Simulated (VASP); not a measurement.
**Ta₃Au₂AsO₁₃: geometry relaxation (part 1 of 7)**

- system: Ta₃Au₂AsO₁₃ (19 atoms in the cell)
- method: Kohn-Sham DFT of a periodic cell, PBE with D2, VASP PAW PBE potentials, recommended (VASP 6.6.1)

The structure was built on a prototype by a generator; it need not be a known phase. The run did not end well. It belongs to a series of runs on one base structure; here: dispersion = D2.

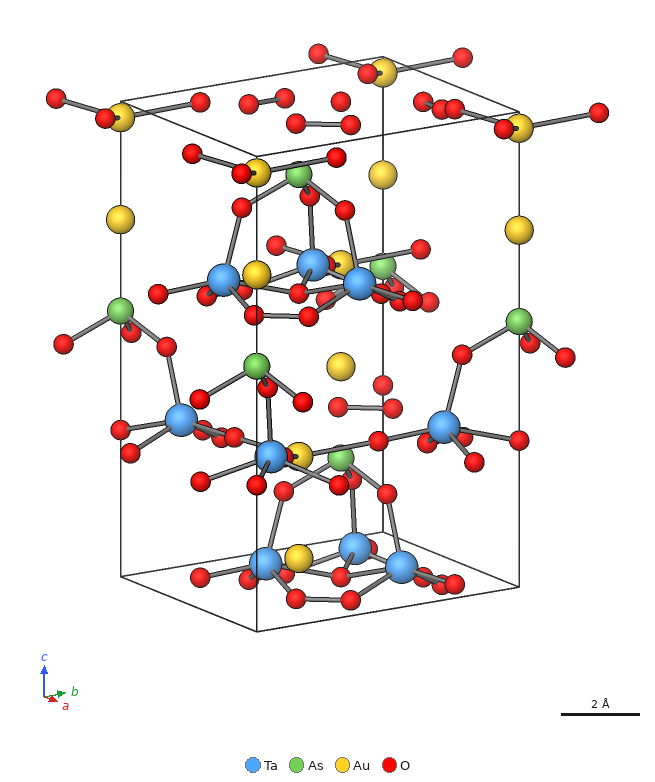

Figure 1. The starting structure (ball-and-stick view of the cell 3 times as large as that of the calculation, set on its symmetry axes, seen slightly off an axis; bonded neighbours outside the cell are drawn too).

INCAR:
```
PREC = Accurate
ENCUT = 600
EDIFF = 1E-6
ISMEAR = -1
SIGMA = 0.05
LREAL = False
LASPH = True
NELM = 100
ALGO = Normal
ISIF = 3
LWAVE = False
LCHARG = False
GGA = PE
IVDW = 1
IBRION = 2
NSW = 40
EDIFFG = -0.005
KPAR = 4
```

KPOINTS:
```
regular mesh
0
Gamma
  4 4 4
```

POSCAR:
```
Ta3AsAu2O13
1.0
    5.2423700000      3.0266800000      4.1427300000
   -5.2423700000      3.0266800000      4.1427300000
    0.0000000000     -6.0533700000      4.1427300000
Ta As Au O
3 1 2 13
Direct
    0.2310800000      0.5722900000      0.2310800000
    0.2310800000      0.2310800000      0.5722900000
    0.5722900000      0.2310800000      0.2310800000
    0.5587800000      0.5587800000      0.5587800000
    0.9655900000      0.9655900000      0.9655900000
    0.7510500000      0.7510500000      0.7510500000
    0.4088400000      0.6676200000      0.4088400000
    0.4088400000      0.4088400000      0.6676200000
    0.6676200000      0.4088400000      0.4088400000
    0.4972600000      0.0131300000      0.3602400000
    0.3602400000      0.4972600000      0.0131300000
    0.0131300000      0.3602400000      0.4972600000
    0.3602400000      0.0131300000      0.4972600000
    0.0131300000      0.4972600000      0.3602400000
    0.4972600000      0.3602400000      0.0131300000
    0.1096300000      0.7480600000      0.1096300000
    0.1096300000      0.1096300000      0.7480600000
    0.7480600000      0.1096300000      0.1096300000
    0.3084000000      0.3084000000      0.3084000000
```

Hardware: 4 threads of Intel Xeon (Granite Rapids), 128 GiB of memory available, shared host.

Run as:
```bash
cat potpaw_PBE.64/Ta_pv/POTCAR potpaw_PBE.64/As/POTCAR potpaw_PBE.64/Au/POTCAR potpaw_PBE.64/O/POTCAR > POTCAR
mpirun -np 4 vasp_std > vasp.out
```

OSZICAR:
```
N       E                     dE             d eps       ncg     rms          rms(c)
DAV:   1     0.129117336787E+04    0.12912E+04   -0.77191E+04  2204   0.173E+03
DAV:   2    -0.323151409821E+02   -0.13235E+04   -0.12817E+04  2554   0.405E+02
DAV:   3    -0.158524448016E+03   -0.12621E+03   -0.12495E+03  2672   0.127E+02
DAV:   4    -0.161824627407E+03   -0.33002E+01   -0.32797E+01  2720   0.206E+01
DAV:   5    -0.161920626845E+03   -0.95999E-01   -0.95879E-01  2624   0.317E+00    0.618E+01
DAV:   6    -0.137445876946E+03    0.24475E+02   -0.15409E+02  2654   0.466E+01    0.264E+01
DAV:   7    -0.136280178616E+03    0.11657E+01   -0.19458E+01  2600   0.183E+01    0.175E+01
DAV:   8    -0.135796466953E+03    0.48371E+00   -0.28819E+00  2872   0.862E+00    0.230E+00
DAV:   9    -0.135789397839E+03    0.70691E-02   -0.37994E-01  2616   0.277E+00    0.103E+00
DAV:  10    -0.135791143907E+03   -0.17461E-02   -0.89758E-02  2648   0.128E+00    0.561E-01
DAV:  11    -0.135790604488E+03    0.53942E-03   -0.12985E-02  2720   0.575E-01    0.293E-01
DAV:  12    -0.135791690587E+03   -0.10861E-02   -0.56082E-03  2656   0.314E-01    0.125E-01
DAV:  13    -0.135791553898E+03    0.13669E-03   -0.10371E-03  2952   0.161E-01    0.521E-02
DAV:  14    -0.135791619917E+03   -0.66019E-04   -0.48175E-04  2496   0.860E-02    0.389E-02
DAV:  15    -0.135791622074E+03   -0.21567E-05   -0.79971E-05  2808   0.433E-02    0.145E-02
DAV:  16    -0.135791626459E+03   -0.43858E-05   -0.44010E-05  2640   0.266E-02    0.777E-03
DAV:  17    -0.135791626154E+03    0.30583E-06   -0.47737E-06  2472   0.107E-02
   1 F= -.13964092E+03 E0= -.13964091E+03  d E =-.139641E+03
       N       E                     dE             d eps       ncg     rms          rms(c)
DAV:   1    -0.136062346174E+03   -0.27072E+00   -0.23870E+01  2132   0.220E+01    0.515E+00
DAV:   2    -0.135770565609E+03    0.29178E+00   -0.19775E+00  2564   0.582E+00    0.228E+00
DAV:   3    -0.135726225455E+03    0.44340E-01   -0.10197E-01  2416   0.179E+00    0.896E-01
DAV:   4    -0.135719243855E+03    0.69816E-02   -0.34748E-02  2496   0.828E-01    0.475E-01
DAV:   5    -0.135718995105E+03    0.24875E-03   -0.40030E-03  2576   0.288E-01    0.233E-01
DAV:   6    -0.135718984436E+03    0.10669E-04   -0.10053E-03  2752   0.158E-01    0.107E-01
DAV:   7    -0.135718977861E+03    0.65748E-05   -0.24425E-04  2520   0.764E-02    0.270E-02
DAV:   8    -0.135718981821E+03   -0.39600E-05   -0.63359E-05  2720   0.323E-02    0.189E-02
DAV:   9    -0.135718984225E+03   -0.24045E-05   -0.96585E-06  2552   0.150E-02    0.744E-03
DAV:  10    -0.135718984635E+03   -0.40977E-06   -0.22136E-06  1808   0.746E-03
   2 F= -.13969902E+03 E0= -.13969901E+03  d E =-.581030E-01
       N       E                     dE             d eps       ncg     rms          rms(c)
DAV:   1    -0.135743659433E+03   -0.24675E-01   -0.41272E-01  2136   0.291E+00    0.678E-01
DAV:   2    -0.135738590581E+03    0.50689E-02   -0.32981E-02  2594   0.754E-01    0.306E-01
DAV:   3    -0.135737835569E+03    0.75501E-03   -0.17674E-03  2416   0.233E-01    0.125E-01
DAV:   4    -0.135737705425E+03    0.13014E-03   -0.58811E-04  2496   0.107E-01    0.660E-02
DAV:   5    -0.135737694663E+03    0.10763E-04   -0.76196E-05  2720   0.390E-02    0.305E-02
DAV:   6    -0.135737690326E+03    0.43362E-05   -0.18799E-05  2832   0.214E-02    0.144E-02
DAV:   7    -0.135737687956E+03    0.23699E-05   -0.43439E-06  2280   0.100E-02    0.367E-03
DAV:   8    -0.135737687914E+03    0.42044E-07   -0.98826E-07  1376   0.461E-03
   3 F= -.13970042E+03 E0= -.13970041E+03  d E =-.595017E-01
       N       E                     dE             d eps       ncg     rms          rms(c)
DAV:   1    -0.135806820527E+03   -0.69133E-01   -0.87373E+00  2132   0.125E+01    0.203E+00
DAV:   2    -0.135746194475E+03    0.60626E-01   -0.34431E-01  2346   0.234E+00    0.951E-01
DAV:   3    -0.135734481015E+03    0.11713E-01   -0.24075E-02  2424   0.849E-01    0.507E-01
DAV:   4    -0.135733126862E+03    0.13542E-02   -0.85344E-03  2496   0.397E-01    0.353E-01
DAV:   5    -0.135733093335E+03    0.33527E-04   -0.11949E-03  2544   0.152E-01    0.133E-01
DAV:   6    -0.135733104489E+03   -0.11153E-04   -0.32377E-04  2944   0.881E-02    0.396E-02
DAV:   7    -0.135733100910E+03    0.35788E-05   -0.54069E-05  2608   0.342E-02    0.155E-02
DAV:   8    -0.135733100705E+03    0.20492E-06   -0.18003E-05  2472   0.155E-02    0.840E-03
DAV:   9    -0.135733101038E+03   -0.33353E-06   -0.17934E-06  1800   0.689E-03
   4 F= -.13974230E+03 E0= -.13974230E+03  d E =-.418822E-01
       N       E                     dE             d eps       ncg     rms          rms(c)
DAV:   1    -0.135807819049E+03   -0.74718E-01   -0.13790E+01  2132   0.157E+01    0.257E+00
DAV:   2    -0.135712479885E+03    0.95339E-01   -0.54991E-01  2356   0.295E+00    0.124E+00
DAV:   3    -0.135693858157E+03    0.18622E-01   -0.37883E-02  2428   0.108E+00    0.645E-01
DAV:   4    -0.135691579880E+03    0.22783E-02   -0.14592E-02  2496   0.518E-01    0.454E-01
DAV:   5    -0.135691508381E+03    0.71499E-04   -0.19890E-03  2536   0.195E-01    0.174E-01
DAV:   6    -0.135691524342E+03   -0.15961E-04   -0.54637E-04  2968   0.114E-01    0.528E-02
DAV:   7    -0.135691516519E+03    0.78230E-05   -0.93847E-05  2640   0.449E-02    0.199E-02
DAV:   8    -0.135691516144E+03    0.37472E-06   -0.29184E-05  2440   0.197E-02    0.108E-02
DAV:   9    -0.135691516683E+03   -0.53894E-06   -0.29436E-06  2152   0.847E-03
   5 F= -.13976031E+03 E0= -.13976031E+03  d E =-.598909E-01
       N       E                     dE             d eps       ncg     rms          rms(c)
DAV:   1    -0.135694023586E+03   -0.25074E-02   -0.73832E+00  2132   0.113E+01    0.139E+00
DAV:   2    -0.135683483689E+03    0.10540E-01   -0.28511E-01  2346   0.226E+00    0.665E-01
DAV:   3    -0.135679588406E+03    0.38953E-02   -0.12874E-02  2640   0.590E-01    0.357E-01
DAV:   4    -0.135679168153E+03    0.42025E-03   -0.42790E-03  2544   0.296E-01    0.234E-01
DAV:   5    -0.135679177449E+03   -0.92963E-05   -0.57200E-04  2638   0.105E-01    0.927E-02
DAV:   6    -0.135679190796E+03   -0.13347E-04   -0.99947E-05  2568   0.456E-02    0.188E-02
DAV:   7    -0.135679190259E+03    0.53649E-06   -0.20650E-05  2430   0.192E-02    0.961E-03
DAV:   8    -0.135679190068E+03    0.19172E-06   -0.33354E-06  2112   0.775E-03
   6 F= -.13978513E+03 E0= -.13978513E+03  d E =-.248183E-01
       N       E                     dE             d eps       ncg     rms          rms(c)
DAV:   1    -0.135668713083E+03    0.10477E-01   -0.11858E+00  2136   0.455E+00    0.553E-01
DAV:   2    -0.135667002402E+03    0.17107E-02   -0.45270E-02  2326   0.904E-01    0.271E-01
DAV:   3    -0.135666382175E+03    0.62023E-03   -0.20645E-03  2646   0.235E-01    0.142E-01
DAV:   4    -0.135666314959E+03    0.67216E-04   -0.68690E-04  2544   0.118E-01    0.932E-02
DAV:   5    -0.135666319375E+03   -0.44166E-05   -0.91610E-05  2656   0.421E-02    0.372E-02
DAV:   6    -0.135666323558E+03   -0.41830E-05   -0.15632E-05  2568   0.179E-02    0.753E-03
DAV:   7    -0.135666323656E+03   -0.98134E-07   -0.32546E-06  2064   0.761E-03
   7 F= -.13978721E+03 E0= -.13978721E+03  d E =-.268960E-01
       N       E                     dE             d eps       ncg     rms          rms(c)
DAV:   1    -0.135669008142E+03   -0.26846E-02   -0.24334E+00  2132   0.562E+00    0.484E-01
DAV:   2    -0.135670615292E+03   -0.16071E-02   -0.48799E-02  2430   0.886E-01    0.203E-01
DAV:   3    -0.135670103158E+03    0.51213E-03   -0.15868E-03  2534   0.190E-01    0.111E-01
DAV:   4    -0.135669951834E+03    0.15132E-03   -0.51965E-04  2520   0.110E-01    0.488E-02
DAV:   5    -0.135669950026E+03    0.18082E-05   -0.90129E-05  2480   0.418E-02    0.254E-02
DAV:   6    -0.135669950345E+03   -0.31969E-06   -0.10930E-05  2520   0.162E-02    0.120E-02
DAV:   7    -0.135669950626E+03   -0.28053E-06   -0.27189E-06  2016   0.864E-03
   8 F= -.13979927E+03 E0= -.13979927E+03  d E =-.120658E-01
       N       E                     dE             d eps       ncg     rms          rms(c)
DAV:   1    -0.135658431942E+03    0.11518E-01   -0.81565E+00  2132   0.103E+01    0.888E-01
DAV:   2    -0.135663846871E+03   -0.54149E-02   -0.16534E-01  2430   0.163E+00    0.374E-01
DAV:   3    -0.135662132541E+03    0.17143E-02   -0.53066E-03  2544   0.347E-01    0.204E-01
DAV:   4    -0.135661621323E+03    0.51122E-03   -0.17222E-03  2520   0.200E-01    0.881E-02
DAV:   5    -0.135661613618E+03    0.77054E-05   -0.30134E-04  2472   0.764E-02    0.457E-02
DAV:   6    -0.135661613399E+03    0.21869E-06   -0.35876E-05  2680   0.295E-02    0.223E-02
DAV:   7    -0.135661613779E+03   -0.38020E-06   -0.95340E-06  2544   0.155E-02
   9 F= -.13980649E+03 E0= -.13980649E+03  d E =-.192833E-01
       N       E                     dE             d eps       ncg     rms          rms(c)
DAV:   1    -0.135663318187E+03   -0.17048E-02   -0.20955E+00  2132   0.529E+00    0.510E-01
DAV:   2    -0.135665073765E+03   -0.17556E-02   -0.75939E-02  2152   0.110E+00    0.219E-01
DAV:   3    -0.135664688371E+03    0.38539E-03   -0.26889E-03  2784   0.237E-01    0.101E-01
DAV:   4    -0.135664587402E+03    0.10097E-03   -0.50668E-04  2528   0.107E-01    0.622E-02
DAV:   5    -0.135664586852E+03    0.55053E-06   -0.81138E-05  2680   0.394E-02    0.320E-02
DAV:   6    -0.135664591547E+03   -0.46954E-05   -0.37497E-05  2976   0.279E-02    0.143E-02
DAV:   7    -0.135664591954E+03   -0.40702E-06   -0.64291E-06  2540   0.116E-02
  10 F= -.13981520E+03 E0= -.13981519E+03  d E =-.870528E-02
       N       E                     dE             d eps       ncg     rms          rms(c)
DAV:   1    -0.135652900172E+03    0.11691E-01   -0.98331E+00  2132   0.115E+01    0.111E+00
DAV:   2    -0.135661195918E+03   -0.82957E-02   -0.35881E-01  2136   0.239E+00    0.470E-01
DAV:   3    -0.135659363426E+03    0.18325E-02   -0.12577E-02  2776   0.513E-01    0.221E-01
DAV:   4    -0.135658877214E+03    0.48621E-03   -0.23972E-03  2544   0.232E-01    0.134E-01
DAV:   5    -0.135658862985E+03    0.14228E-04   -0.38761E-04  2678   0.864E-02    0.691E-02
DAV:   6    -0.135658877120E+03   -0.14135E-04   -0.17926E-04  2968   0.612E-02    0.312E-02
DAV:   7    -0.135658876374E+03    0.74613E-06   -0.30118E-05  2758   0.251E-02    0.118E-02
DAV:   8    -0.135658876864E+03   -0.48988E-06   -0.18915E-05  2448   0.165E-02    0.552E-03
DAV:   9    -0.135658876680E+03    0.18378E-06   -0.18279E-06  1888   0.712E-03
  11 F= -.13982148E+03 E0= -.13982147E+03  d E =-.149862E-01
       N       E                     dE             d eps       ncg     rms          rms(c)
DAV:   1    -0.135650407270E+03    0.84696E-02   -0.32114E+00  2132   0.645E+00    0.784E-01
DAV:   2    -0.135651143442E+03   -0.73617E-03   -0.99505E-02  2264   0.129E+00    0.317E-01
DAV:   3    -0.135650506914E+03    0.63653E-03   -0.39829E-03  2822   0.292E-01    0.139E-01
DAV:   4    -0.135650343013E+03    0.16390E-03   -0.84565E-04  2454   0.135E-01    0.570E-02
DAV:   5    -0.135650341269E+03    0.17446E-05   -0.12850E-04  2664   0.496E-02    0.302E-02
DAV:   6    -0.135650343562E+03   -0.22935E-05   -0.32042E-05  2896   0.264E-02    0.165E-02
DAV:   7    -0.135650346415E+03   -0.28533E-05   -0.58499E-06  2360   0.111E-02    0.595E-03
DAV:   8    -0.135650347026E+03   -0.61090E-06   -0.22408E-06  1848   0.678E-03
  12 F= -.13983103E+03 E0= -.13983103E+03  d E =-.955642E-02
       N       E                     dE             d eps       ncg     rms          rms(c)
DAV:   1    -0.135627316669E+03    0.23030E-01   -0.76363E+00  2132   0.994E+00    0.121E+00
DAV:   2    -0.135629046756E+03   -0.17301E-02   -0.23837E-01  2262   0.199E+00    0.488E-01
DAV:   3    -0.135627529584E+03    0.15172E-02   -0.94295E-03  2814   0.447E-01    0.214E-01
DAV:   4    -0.135627140343E+03    0.38924E-03   -0.19654E-03  2462   0.206E-01    0.866E-02
DAV:   5    -0.135627132864E+03    0.74794E-05   -0.29617E-04  2672   0.754E-02    0.460E-02
DAV:   6    -0.135627136255E+03   -0.33911E-05   -0.75775E-05  2870   0.406E-02    0.250E-02
DAV:   7    -0.135627140640E+03   -0.43849E-05   -0.13616E-05  2392   0.171E-02    0.924E-03
DAV:   8    -0.135627141665E+03   -0.10251E-05   -0.60114E-06  2262   0.106E-02    0.460E-03
DAV:   9    -0.135627141943E+03   -0.27767E-06   -0.69695E-07  1432   0.421E-03
  13 F= -.13983606E+03 E0= -.13983606E+03  d E =-.145873E-01
       N       E                     dE             d eps       ncg     rms          rms(c)
DAV:   1    -0.135625565337E+03    0.15763E-02   -0.24806E+00  2132   0.545E+00    0.406E-01
DAV:   2    -0.135626487909E+03   -0.92257E-03   -0.45664E-02  2298   0.859E-01    0.204E-01
DAV:   3    -0.135625690607E+03    0.79730E-03   -0.28691E-03  2772   0.217E-01    0.110E-01
DAV:   4    -0.135625530971E+03    0.15964E-03   -0.47763E-04  2808   0.102E-01    0.503E-02
DAV:   5    -0.135625511624E+03    0.19346E-04   -0.74645E-05  2614   0.407E-02    0.252E-02
DAV:   6    -0.135625513779E+03   -0.21546E-05   -0.42947E-05  2544   0.265E-02    0.144E-02
DAV:   7    -0.135625512223E+03    0.15560E-05   -0.53835E-06  2448   0.119E-02    0.782E-03
DAV:   8    -0.135625512355E+03   -0.13215E-06   -0.73393E-06  2384   0.106E-02
  14 F= -.13984570E+03 E0= -.13984570E+03  d E =-.963731E-02
       N       E                     dE             d eps       ncg     rms          rms(c)
DAV:   1    -0.135611927432E+03    0.13585E-01   -0.22290E+01  2132   0.163E+01    0.124E+00
DAV:   2    -0.135620213423E+03   -0.82860E-02   -0.42323E-01  2296   0.259E+00    0.616E-01
DAV:   3    -0.135613173918E+03    0.70395E-02   -0.24218E-02  2768   0.640E-01    0.344E-01
DAV:   4    -0.135611589215E+03    0.15847E-02   -0.46311E-03  2688   0.309E-01    0.149E-01
DAV:   5    -0.135611410164E+03    0.17905E-03   -0.67603E-04  2712   0.124E-01    0.782E-02
DAV:   6    -0.135611422338E+03   -0.12173E-04   -0.37674E-04  2528   0.784E-02    0.417E-02
DAV:   7    -0.135611406141E+03    0.16196E-04   -0.58016E-05  2864   0.382E-02    0.224E-02
DAV:   8    -0.135611407919E+03   -0.17778E-05   -0.47145E-05  2424   0.265E-02    0.830E-03
DAV:   9    -0.135611407580E+03    0.33955E-06   -0.47131E-06  2320   0.109E-02
  15 F= -.13986629E+03 E0= -.13986628E+03  d E =-.302224E-01
       N       E                     dE             d eps       ncg     rms          rms(c)
DAV:   1    -0.135542198138E+03    0.69210E-01   -0.89264E+01  2132   0.326E+01    0.256E+00
DAV:   2    -0.135578670290E+03   -0.36472E-01   -0.18146E+00  2274   0.528E+00    0.127E+00
DAV:   3    -0.135550553633E+03    0.28117E-01   -0.89041E-02  2744   0.127E+00    0.732E-01
DAV:   4    -0.135543154387E+03    0.73992E-02   -0.21906E-02  2512   0.651E-01    0.306E-01
DAV:   5    -0.135542365093E+03    0.78929E-03   -0.32157E-03  2856   0.275E-01    0.166E-01
DAV:   6    -0.135542382277E+03   -0.17184E-04   -0.12831E-03  2504   0.140E-01    0.823E-02
DAV:   7    -0.135542335284E+03    0.46993E-04   -0.25367E-04  2928   0.792E-02    0.414E-02
DAV:   8    -0.135542346846E+03   -0.11563E-04   -0.84130E-05  2512   0.337E-02    0.133E-02
DAV:   9    -0.135542345794E+03    0.10530E-05   -0.81014E-06  2568   0.144E-02    0.512E-03
DAV:  10    -0.135542346480E+03   -0.68692E-06   -0.64807E-06  2248   0.908E-03
  16 F= -.13987093E+03 E0= -.13987093E+03  d E =-.348713E-01
       N       E                     dE             d eps       ncg     rms          rms(c)
DAV:   1    -0.135577172069E+03   -0.34826E-01   -0.14552E+01  2132   0.132E+01    0.986E-01
DAV:   2    -0.135582676710E+03   -0.55046E-02   -0.26245E-01  2208   0.208E+00    0.511E-01
DAV:   3    -0.135577579860E+03    0.50968E-02   -0.19080E-02  2716   0.562E-01    0.257E-01
DAV:   4    -0.135576736839E+03    0.84302E-03   -0.26553E-03  2992   0.244E-01    0.130E-01
DAV:   5    -0.135576596660E+03    0.14018E-03   -0.52285E-04  2456   0.103E-01    0.599E-02
DAV:   6    -0.135576594681E+03    0.19784E-05   -0.21776E-04  2624   0.607E-02    0.373E-02
DAV:   7    -0.135576587419E+03    0.72625E-05   -0.26513E-05  2736   0.250E-02    0.175E-02
DAV:   8    -0.135576586761E+03    0.65758E-06   -0.33609E-05  2448   0.233E-02    0.708E-03
DAV:   9    -0.135576586630E+03    0.13119E-06   -0.31716E-06  2056   0.855E-03
  17 F= -.13987478E+03 E0= -.13987478E+03  d E =-.387209E-01
       N       E                     dE             d eps       ncg     rms          rms(c)
DAV:   1    -0.135570200266E+03    0.63865E-02   -0.87744E+00  2132   0.105E+01    0.923E-01
DAV:   2    -0.135569234620E+03    0.96565E-03   -0.19841E-01  2444   0.181E+00    0.455E-01
DAV:   3    -0.135564928836E+03    0.43058E-02   -0.14743E-02  2776   0.533E-01    0.229E-01
DAV:   4    -0.135564037596E+03    0.89124E-03   -0.23030E-03  2592   0.232E-01    0.103E-01
```

The PBE+D2 cell relaxation behind this (19 atoms in its input) was stopped at its time limit after 55 min of wall time on 4 MPI ranks of Intel Xeon 6975P-C (Granite Rapids). The machine was shared, so the time is rough.
